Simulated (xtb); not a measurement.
**CH5NO2Sn (SMILES [OH][SnH]1[NH]C[O]1): GFN2-xTB**

Wanted: a geometry optimisation of CH5NO2Sn. 

Program for the calculation: xtb 6.7.1.

1 further run of the same task is left out (set aside as unsound or not needed).

### 1 The structure to begin with

CH5NO2Sn has 10 atoms, charge 0, and is taken as a singlet. SMILES: `[OH][SnH]1[NH]C[O]1`. All atoms were displaced at random from a relaxed shape. The run starts from this shape.

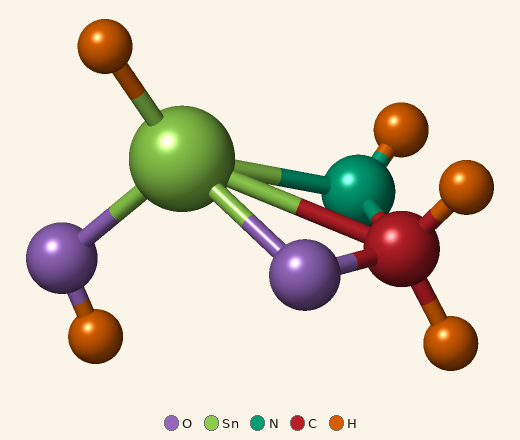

The structure, seen from a chosen angle (oxygen purple, tin green, nitrogen teal, carbon red, hydrogen orange).

### 2 A geometry optimisation at GFN2-xTB

File xtb.inp:

```
$chrg 0
$spin 0
$opt
   hessian=lindh-d2
$end
```

File start.xyz:

```xyz
10

O     -1.83556000     0.74433000    -1.66712000
Sn     0.02572000     0.13235000    -1.28986000
N     -0.12077000    -1.01215000     0.57411000
C      0.70284000    -0.03889000     1.22118000
O      0.72336000     1.04834000     0.45338000
H     -2.30015000     1.00617000    -0.85622000
H      0.85030000     0.10997000    -2.73690000
H      0.11823000    -1.87379000     0.60349000
H      1.69782000    -0.46877000     1.38022000
H      0.19460000     0.25243000     2.27175000
```

Started as:

```console
$ xtb start.xyz --input xtb.inp --opt tight > run.log 2> xtb.err
```

The program printed:

```text
* xtb version 6.7.1
[...]
          :  # basis functions                  31          :
[...]
          :  # electrons                        30          :
[...]
          :  Hamiltonian                  GFN2-xTB          :
[...]
          :  net charge                          0          :
          :  unpaired electrons                  0          :
[...]
   *** convergence criteria satisfied after 16 iterations ***
[...]
   *** GEOMETRY OPTIMIZATION CONVERGED AFTER 10 ITERATIONS ***
[...]
   *** convergence criteria satisfied after 3 iterations ***
[...]
         ::                     SUMMARY                     ::
         :::::::::::::::::::::::::::::::::::::::::::::::::::::
         :: total energy             -17.793161568806 Eh    ::
         :: gradient norm              0.000277099188 Eh/a0 ::
         :: HOMO-LUMO gap              2.471704604406 eV    ::
         ::.................................................::
         :: SCC energy               -17.886321800170 Eh    ::
         :: -> isotropic ES            0.055847576877 Eh    ::
         :: -> anisotropic ES         -0.004810067772 Eh    ::
         :: -> anisotropic XC          0.002652209613 Eh    ::
         :: -> dispersion             -0.005737644006 Eh    ::
         :: repulsion energy           0.093160231363 Eh    ::
         :: add. restraining           0.000000000000 Eh    ::
         :: total charge              -0.000000000000 e     ::
         :::::::::::::::::::::::::::::::::::::::::::::::::::::
[...]
        15        2.0000           -0.3958329             -10.7712 (HOMO)
        16                         -0.3049994              -8.2995 (LUMO)
[...]
     #   Z          covCN         q      C6AA      α(0)
     1   8 O        1.579    -0.467    22.235     6.363
     2  50 Sn       3.905     0.444   311.043    32.156
     3   7 N        2.587    -0.314    28.088     7.871
     4   6 C        4.225     0.175    17.728     5.980
     5   8 O        1.612    -0.425    21.364     6.238
     6   1 H        0.832     0.335     0.622     1.237
     7   1 H        0.910     0.062     2.181     2.310
     8   1 H        0.860     0.150     1.403     1.855
     9   1 H        0.923    -0.011     3.247     2.818
    10   1 H        0.924     0.051     2.306     2.375
[...]
     #   Z sym  total        # sym  WBO       # sym  WBO       # sym  WBO
 ---------------------------------------------------------------------------
     1   8 O    2.180 --     2 Sn   0.969     6 H    0.869     7 H    0.123
                             3 N    0.122
     2  50 Sn   2.994 --     1 O    0.969     3 N    0.777     5 O    0.712
                             7 H    0.548
     3   7 N    3.217 --     4 C    1.020     8 H    0.958     2 Sn   0.777
                             7 H    0.183     5 O    0.145     1 O    0.122
     4   6 C    3.961 --     5 O    1.042     3 N    1.020     9 H    0.984
                            10 H    0.942
     5   8 O    2.123 --     4 C    1.042     2 Sn   0.712     3 N    0.145
                             7 H    0.111
     6   1 H    0.888 --     1 O    0.869
     7   1 H    0.996 --     2 Sn   0.548     3 N    0.183     1 O    0.123
                             5 O    0.111
[...]
molecular dipole:
                 x           y           z       tot (Debye)
 q only:       -0.004      -0.764      -0.344
   full:        0.460      -1.099       0.194       3.068
molecular quadrupole (traceless):
[...]
          | TOTAL ENERGY              -17.793161568806 Eh   |
          | GRADIENT NORM               0.000277099188 Eh/α |
          | HOMO-LUMO GAP               2.471704604406 eV   |
           -------------------------------------------------
[...]
```

Standard error:

```text
normal termination of xtb
```

It also wrote xtbopt.xyz:

```text
10
 energy: -17.793161568806 gnorm: 0.000277099188 xtb: 6.7.1
O           -1.78792237790038        0.79887958544213       -1.67959732081822
Sn          -0.03760039783655        0.10740222241064       -1.21080795583755
N           -0.15477377669475       -1.01213312540642        0.55167794959481
C            0.69448593391245       -0.04615229947265        1.23215150895294
O            0.67863161628317        1.09631470546111        0.45201220729895
H           -2.31696975301156        1.05189678827897       -0.91986654592280
H            0.83184426986843        0.09545349069924       -2.73333843809787
H            0.18279145843849       -1.96456980975809        0.66015325706710
H            1.71692216631431       -0.41334759910880        1.39742914585324
H            0.24898086062644        0.18624604145370        2.20421619190945
```

It took 0.12 s on 1 thread of Intel Xeon at 2.70GHz, shared host.

Steps, from the record of the run:

```
step  energy from the first frame kept (eV)
   0                                 0.0000
   1                                -0.6651
   2                                -0.7254
   3                                -0.7326
   4                                -0.7354
   5                                -0.7366
   6                                -0.7371
   7                                -0.7372
   8                                -0.7373
   9                                -0.7373
```

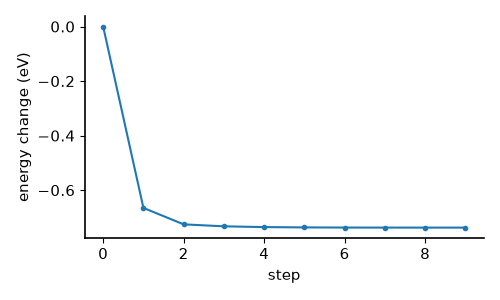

Energy along the run.

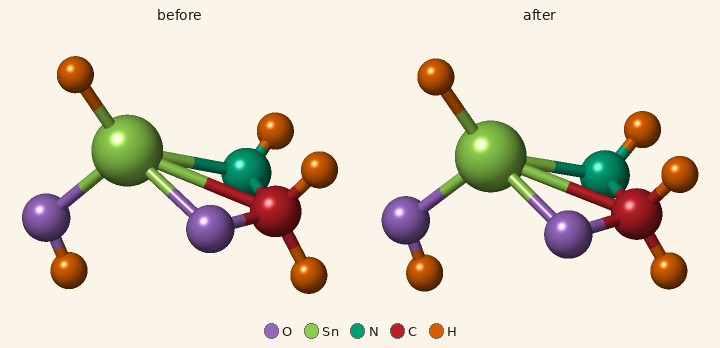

Before and after, at one scale.

After the run. Bond lengths: O1–Sn2 1.939 Å, Sn2–N3 2.091 Å, N3–C4 1.455 Å, Sn2–O5 2.063 Å, C4–O5 1.384 Å, O1–H6 0.960 Å, Sn2–H7 1.753 Å, N3–H8 1.016 Å, C4–H9 1.099 Å, C4–H10 1.094 Å. Some angles: O1–Sn2–N3 110.1°, O1–Sn2–O5 109.7°, N3–Sn2–O5 66.2°, Sn2–N3–C4 90.3°, N3–C4–O5 106.1°, Sn2–O5–C4 93.6°, O1–Sn2–H7 103.9°, N3–Sn2–H7 139.1°, O5–Sn2–H7 122.1°, Sn2–O1–H6 113.6°.

### 3 Summary of results

Level: GFN2-xTB.

| quantity | value |
| --- | --- |
| total energy at the end | -17.79316 Eh |
| dipole moment | 3.07 D |
| HOMO energy | -10.77 eV |
| LUMO energy | -8.30 eV |
| HOMO–LUMO gap | 2.47 eV |
| dispersion energy | -15.06 kJ/mol |
| mean polarisability (D4 model) | 69.2 bohr³ |

**Reading.** At the final geometry: Bond lengths: O1–Sn2 1.939 Å, Sn2–N3 2.091 Å, N3–C4 1.455 Å, Sn2–O5 2.063 Å, C4–O5 1.384 Å, O1–H6 0.960 Å, Sn2–H7 1.753 Å, N3–H8 1.016 Å, C4–H9 1.099 Å, C4–H10 1.094 Å. Some angles: O1–Sn2–N3 110.1°, O1–Sn2–O5 109.7°, N3–Sn2–O5 66.2°, Sn2–N3–C4 90.3°, N3–C4–O5 106.1°, Sn2–O5–C4 93.6°, O1–Sn2–H7 103.9°, N3–Sn2–H7 139.1°, O5–Sn2–H7 122.1°, Sn2–O1–H6 113.6°. The optimisation took 10 steps and changed the energy by -0.737 eV. Mulliken charges run from -0.47 on O1 to +0.44 on Sn2.
